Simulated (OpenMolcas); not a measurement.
Run report: BN, single-point calculation (part 1 of 2)

- system: BN (boron nitride), multiplicity 3
- method: HF/ANO-L-MB, ROHF (OpenMolcas 26.06)

The geometry comes from this level: PBE0-D4/def2-TZVP.

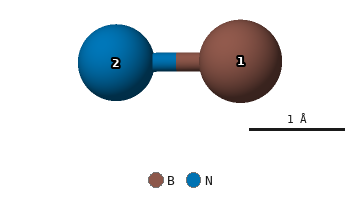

Figure 1. The structure as given in the input (ball-and-stick view, seen on its broad side; atoms are numbered from 1 in the order of the input). Bond lengths as drawn: B–N 1.32 Å.

The input
```
&GATEWAY
 Coord
 2
 bohr
 B      0.00000000     0.00000000    -0.04444636
 N      0.00000000     0.00000000     2.44143167
 Basis=ANO-L-MB
 Group=NoSym

&SEWARD

&SCF
 UHF
 Spin=3
 PrOrbitals=1 1

&RASSCF
 FileOrb=$Project.UnaOrb
 Spin=3
 Nactel=2 0 0
 Inactive=5
 Ras2=2
 OutOrbitals=Canonical
 OrbListing=NoCore
```

Launch command:
```bash
export MOLCAS_MEM=1860
pymolcas step1.inp > step1.log
```

Output
```
--- Start Module: gateway ---

                                              &GATEWAY

                       available to each process: 1.9 GB of memory, 1 thread

++    Symmetry information:
      ---------------------

                    Character Table for C1

                             E
                    a        1  x, y, xy, Rz, z, xz, Ry, yz, Rx, I
--

++    Basis set information:
      ----------------------

      Basis set label: B.ANO-L...2S1P.

      Electronic valence basis set:
      ------------------
      Associated Effective Charge   5.000000 au
      Associated Actual Charge      5.000000 au
      Nuclear Model: Point charge

      Shell  nPrim  nBasis  Cartesian Spherical Contaminant
         s      14       2        X
         p       9       1        X

      Basis set label: N.ANO-L...2S1P.

      Electronic valence basis set:
      ------------------
      Associated Effective Charge   7.000000 au
      Associated Actual Charge      7.000000 au
      Nuclear Model: Point charge

      Shell  nPrim  nBasis  Cartesian Spherical Contaminant
         s      14       2        X
         p       9       1        X
--

++    Molecular structure info:
      -------------------------

                    ************************************************
                    **** Cartesian Coordinates / bohr, angstrom ****
                    ************************************************

     Center  Label                x              y              z                     x              y              z
        1      B1               0.000000       0.000000      -0.044446              0.000000       0.000000      -0.023520
        2      N2               0.000000       0.000000       2.441432              0.000000       0.000000       1.291950
--

            Nuclear Potential Energy             14.07953229 au

--- Stop Module: gateway /rc=_RC_ALL_IS_WELL_ ---

--- Start Module: seward ---

                                              &SEWARD

                       available to each process: 1.9 GB of memory, 1 thread

               SEWARD will generate:
                  Multipole Moment integrals up to order  2
                  Kinetic Energy integrals
                  Nuclear Attraction integrals (point charge)
                  One-Electron Hamiltonian integrals
                  Velocity integrals
                  Orbital angular momentum around (  0.0000   0.0000   1.3473 )
                  Velocity quadrupole around (  0.0000   0.0000   1.3473 )
                  Two-Electron Repulsion integrals

                   Integrals are discarded if absolute value <: 1.00E-14
                   Integral cutoff threshold is set to       <: 1.00E-16

            Nuclear Potential Energy             14.07953229 au

      Basis set specifications :
      Symmetry species         a
      Basis functions           10

--- Stop Module: seward /rc=_RC_ALL_IS_WELL_ ---
--- Module seward spent 1 second ---

--- Start Module: scf ---

                                                &SCF

                       available to each process: 1.9 GB of memory, 1 thread

++    Input section:
      --------------

      Header of the integral files:

      Cartesian coordinates in angstrom:
      -----------------------------------------------------
      No.  Label        X            Y            Z
      -----------------------------------------------------
       1   B1         0.00000000   0.00000000  -0.02352000
       2   N2         0.00000000   0.00000000   1.29195000
      -----------------------------------------------------
      Nuclear repulsion energy =   14.07953229
--

++    Orbital specifications:
      -----------------------

      Symmetry species               1
                                     a
      Frozen orbitals                0
      Start temperature = 0.500
      End temperature   = 0.010
      Temperature Factor= 0.460
      Deleted orbitals               0
      Total number of orbitals      10
      Number of basis functions     10
--

      Molecular charge                           0.000

++    Optimization specifications:
      ----------------------------

      SCF Algorithm: Conventional USCF
      D(i)-D(i-1) density differences are used
      Number of density matrices in core                 5
      Maximum number of NDDO SCF iterations            400
      Maximum number of HF SCF iterations              400
      Threshold for SCF energy change             1.00E-09
      Threshold for density matrix                1.00E-04
      Threshold for Fock matrix                   1.50E-04
      Threshold for linear dependence             1.00E-09
      Threshold at which DIIS is turned on        1.50E-01
      Maximum depth in the DIIS procedure                5
      Maximum depth in the BFGS Hessian update          30
      Threshold at which QNR/C2DIIS is turned on  7.50E-02
      Threshold for Norm(delta) (QNR/C2DIIS)      1.00E-03
      All orbitals punched on: UHFORB
--

      Input vectors read from INPORB
      Orbital file label: *Guess orbitals

++ Convergence information
                               UHF SCF        iterations: Energy and convergence statistics

Iter     Tot. SCF        One-elec.       Two-elec.     Energy      Max Dij or  Max Fij      DNorm      TNorm      AccCon     Time
         Energy          Energy          Energy        Change      Delta Norm                                                in Sec.
   1   -76.966409389  -130.590930221    39.544988539   0.00E+00    8.53E-02*   1.59E-01*    5.68E+00   2.06E+01   None         0.
   2   -77.909470670  -133.303086998    41.314084035  -9.43E-01*   2.63E-01*   1.14E-01*    2.80E+00   2.10E+01   EDIIS        0.
   3   -78.367636561  -132.008700699    39.561531845  -4.58E-01*   2.18E-01*   1.07E-01*    1.92E+00   2.06E+01   EDIIS        0.
   4   -78.662178686  -134.053349548    41.311638569  -2.95E-01*   3.19E-01*   1.18E-01*    1.22E+00   2.11E+01   EDIIS        0.
   5   -78.706702897  -132.042502908    39.256267717  -4.45E-02*   2.19E-01*   1.22E-01*    1.09E+00   2.05E+01   EDIIS        0.
   6   -78.742020603  -133.406205292    40.584652396  -3.53E-02*   1.15E-01*   4.59E-02*    5.15E-01   2.09E+01   EDIIS        0.
   7   -78.746891765  -132.707278578    39.880854519  -4.87E-03*   7.76E-02*   4.38E-02*    3.40E-01   2.07E+01   EDIIS        0.
   8   -78.750746372  -133.089915237    40.259636572  -3.85E-03*   3.57E-02*   1.61E-02*    1.54E-01   2.08E+01   EDIIS        0.
   9   -78.751234633  -132.927129236    40.096362310  -4.88E-04*   4.07E-02*   1.20E-02*    8.90E-02   2.08E+01   EDIIS        0.
  10   -78.751485462  -133.046318993    40.215301238  -2.51E-04*   1.80E-02*   9.51E-03*    8.21E-02   2.08E+01   EDIIS        0.
  11   -78.751614534  -132.960415842    40.129269015  -1.29E-04*   2.14E-02*   6.18E-03*    4.80E-02   2.08E+01   EDIIS        0.
  12   -78.815394187  -133.022025849    40.127099368  -6.38E-02*   5.18E-02*   2.36E-02*    8.61E-01   2.08E+01   EDIIS        0.
  13   -78.839211115  -133.065823036    40.147079628  -2.38E-02*   4.41E-02*   1.29E-02*    1.57E-01   2.08E+01   EDIIS        0.
  14   -78.839992646  -133.064719828    40.145194889  -7.82E-04*   3.97E-02*   1.16E-02*    7.06E-02   2.08E+01   EDIIS        0.

       Fermi aufbau procedure completed!
      nOcc(alpha)=    7
      nOcc(beta) =    5

  15   -78.840582579  -133.076046021    40.155931149  -5.90E-04*   3.64E-02*   8.53E-02*    5.97E-02   2.08E+01   c2DIIS       0.
  16   -78.843077343  -133.062733807    40.140124171  -2.49E-03*   3.75E-02*   6.79E-03*    1.03E-01   2.08E+01   QNRc2DIIS    0.
  17   -78.843267793  -133.134326460    40.211526374  -1.90E-04*   2.79E-02*   6.75E-03*    5.85E-02   2.08E+01   QNRc2DIIS    0.
  18   -78.843434421  -133.119776769    40.196810055  -1.67E-04*   1.77E-01*   4.94E-03*    3.80E-02   2.08E+01   QNRc2DIIS    0.
  19   -78.843933727  -133.070807727    40.147341708  -4.99E-04*   3.69E-02*   5.82E-03*    2.44E-01   2.08E+01   QNRc2DIIS    0.
  20   -78.844032726  -133.066529623    40.142964604  -9.90E-05*   2.11E-01*   5.70E-03*    5.11E-02   2.08E+01   QNRc2DIIS    0.
  21   -78.844405012  -133.055782479    40.131845174  -3.72E-04*   5.71E-02*   1.76E-03*    2.78E-01   2.08E+01   QNRc2DIIS    0.
  22   -78.844427250  -133.074155098    40.150195555  -2.22E-05*   4.83E-02*   1.26E-03*    8.67E-02   2.08E+01   QNRc2DIIS    0.
  23   -78.844440417  -133.065666517    40.141693807  -1.32E-05*   4.32E-03*   5.14E-04*    6.40E-02   2.08E+01   QNRc2DIIS    0.
  24   -78.844441002  -133.067196460    40.143223165  -5.85E-07*   1.58E-02*   4.11E-04*    5.65E-03   2.08E+01   QNRc2DIIS    0.
  25   -78.844441742  -133.068977836    40.145003801  -7.40E-07*   1.08E-02*   1.76E-04*    2.09E-02   2.08E+01   QNRc2DIIS    0.
  26   -78.844443032  -133.067864598    40.143889273  -1.29E-06*   1.28E-03*   1.20E-04     1.41E-02   2.08E+01   QNRc2DIIS    0.
  27   -78.844443149  -133.067852196    40.143876754  -1.17E-07*   5.16E-04    4.70E-05     1.96E-03   2.08E+01   QNRc2DIIS    0.
  28   -78.844443165  -133.067870838    40.143895379  -1.66E-08*   6.72E-05    5.92E-06     8.71E-04   2.08E+01   QNRc2DIIS    0.
  29   -78.844443166  -133.067891534    40.143916076  -3.35E-10    8.40E-06    1.44E-06     1.21E-04   2.08E+01   QNRc2DIIS    0.

       Convergence after  29 Iterations
--

 *****************************************************************************************************************************
 *                                             SCF/KS-DFT Program, Final results                                             *
 *                                                       Final Results                                                       *
 *****************************************************************************************************************************

::    Total SCF energy                                -78.8444431655
      One-electron energy                            -133.0678915341
      Two-electron energy                              40.1439160755
      Nuclear repulsion energy                         14.0795322931
      Kinetic energy (interpolated)                    78.7305717387
      Virial theorem                                    1.0014463432
      Total spin, S(S+1)                                2.0344760696
      Total spin, S                                     1.0114483351
      Max non-diagonal density matrix element           0.0000056702
      Max non-diagonal Fock matrix element              0.0000007799

      All orbitals with orbital energies smaller than  E(LUMO)+0.5 are printed

++    Molecular orbitals:
      -------------------

      Title: UHF orbitals (alpha)

      Molecular orbitals for symmetry species 1: a

          Orbital            1         2         3         4         5         6         7         8         9        10
          Energy          -15.6786   -7.9370   -1.2281   -0.6533   -0.5522   -0.5251   -0.4818    0.0428    0.0887    0.4511
          Occ. No.          1.0000    1.0000    1.0000    1.0000    1.0000    1.0000    1.0000    0.0000    0.0000    0.0000

--

++    Static properties:
      ------------------

      LoProp Charges per center

                   B1       N2
      Nuclear      5.0000   7.0000
      Electronic  -4.7635  -7.2365

      Total        0.2365  -0.2365
--

      All orbitals with orbital energies smaller than  E(LUMO)+0.5 are printed

++    Molecular orbitals:
      -------------------

      Title: UHF orbitals (beta)

      Molecular orbitals for symmetry species 1: a

          Orbital            1         2         3         4         5         6         7         8         9
          Energy          -15.6600   -7.9125   -1.1207   -0.5427   -0.4881   -0.0789   -0.0463    0.1218    0.2391
          Occ. No.          1.0000    1.0000    1.0000    1.0000    1.0000    0.0000    0.0000    0.0000    0.0000

--

++    Molecular charges:
      ------------------

      Mulliken charges per centre and basis function type
      ---------------------------------------------------

                            B1                      N2
                     alpha        beta       alpha        beta
      1s           1.0000      0.9999      1.0002      1.0001
      2s           0.7598      0.2732      0.9331      0.9278
      2px          0.3878      0.1834      0.6122      0.5686
      2pz          0.4813      0.0848      0.8257      0.7142
      2py          0.3019      0.0605      0.6981      0.1875
      Total        2.9307      1.6018      4.0693      3.3982
      Total              4.5325                  7.4675

      Charge            0.4675                 -0.4675

      Total electronic charge=   12.000000

      Total            charge=   -0.000000
--

++    Static properties:
      ------------------

      LoProp Charges per center

                   B1       N2
      Nuclear      5.0000   7.0000
      Electronic  -4.7635  -7.2365

      Total        0.2365  -0.2365
--
```

Timing: the OpenMolcas run behind this (2 atoms in its input) needed 5.1 s (wall time) on one thread of Arm Neoverse N1. The host was shared with other jobs, which can slow a run.
